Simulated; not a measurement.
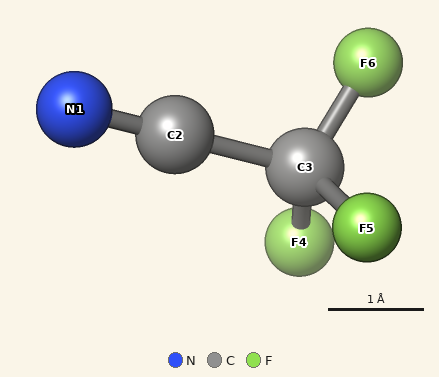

The input geometry (ball-and-stick view, seen at a tilt; atoms are numbered from 1 in the order of the input). Bond lengths as drawn: C–C 1.48 Å, C–F 1.33 Å and C–N 1.15 Å.

**Single-point calculation, with input and output: C2F3N**

System: C2F3N, SMILES N#CC(F)(F)F.
Method: HF/def2-SV(P), RHF.

The geometry comes from this level: PBE0-D4/def2-TZVP.

### Log
```
Functional definition: HF
  name "HF"
  exchange = exact_x
  correlation = 0
826 factors; integrals over basis functions are off by at most 6.6e-4 eV
mean field evaluation 1: about -11644.4021 eV, gradient 5.2e1 eV
mean field evaluation 2: about -11644.5739 eV, gradient 5.2e1 eV
mean field evaluation 4: about -11650.0316 eV, gradient 5.5e0 eV
mean field evaluation 8: about -11650.1266 eV, gradient 4.3e-1 eV
mean field -11650.12730854 eV, -428.1342818490 hartree, gradient 4.2e-5 eV, S^2 0.000000; 0 other end points of the search recorded, 0 dependent functions left out
reference -11650.12730854 eV, -428.1342818490 hartree; 23, 23 occupied and 61, 61 virtual orbitals, 826 factors
Total energy: -11650.12730854 eV, -428.1342818490 hartree
```

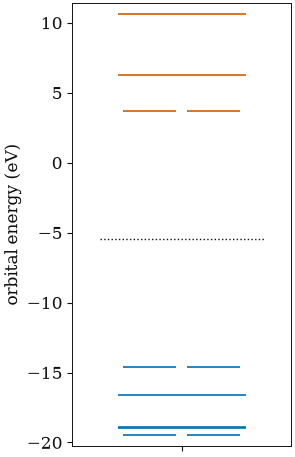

Orbital energies near the frontier; the dotted line parts filled from empty levels, and levels within 0.02 eV of each other stand side by side. Highest filled −14.59 eV, lowest empty 3.71 eV, 18.30 eV apart.

This output came from the following input.

### Input file
```yaml
crystal:
  periodic: [false, false, false]
  atoms:
    - {symbol: N, position_ang: [1.022100, -1.705100, 0.893500]}
    - {symbol: C, position_ang: [0.486200, -0.810600, 0.417800]}
    - {symbol: C, position_ang: [-0.206400, 0.345600, -0.197200]}
    - {symbol: F, position_ang: [-1.316000, -0.055800, -0.802300]}
    - {symbol: F, position_ang: [0.581500, 0.927000, -1.091500]}
    - {symbol: F, position_ang: [-0.525200, 1.234800, 0.733600]}
basis:
  gaussian:
    orbitals: def2-SV_P_.json
hamiltonian:
  xc: hf
output:
  orbitals: {seedname: orbitals}
```

Launched with:
```bash
dft run in.yaml --threads 1 --pin off --max-ram 3480MiB --events-out events.jsonl --progress --plain --runs-dir runs
```

### Key numbers

```csv
quantity,value
outcome,converged
total energy,−428.134282 hartree
basis functions,84
SCF solution under orbital rotations,stable
HOMO,−14.59 eV
LUMO,3.71 eV
hardware,"1 thread of Arm Neoverse V1, 24 GiB of memory available, shared host"
wall time,0.66 s
peak memory,0.13 GiB
```
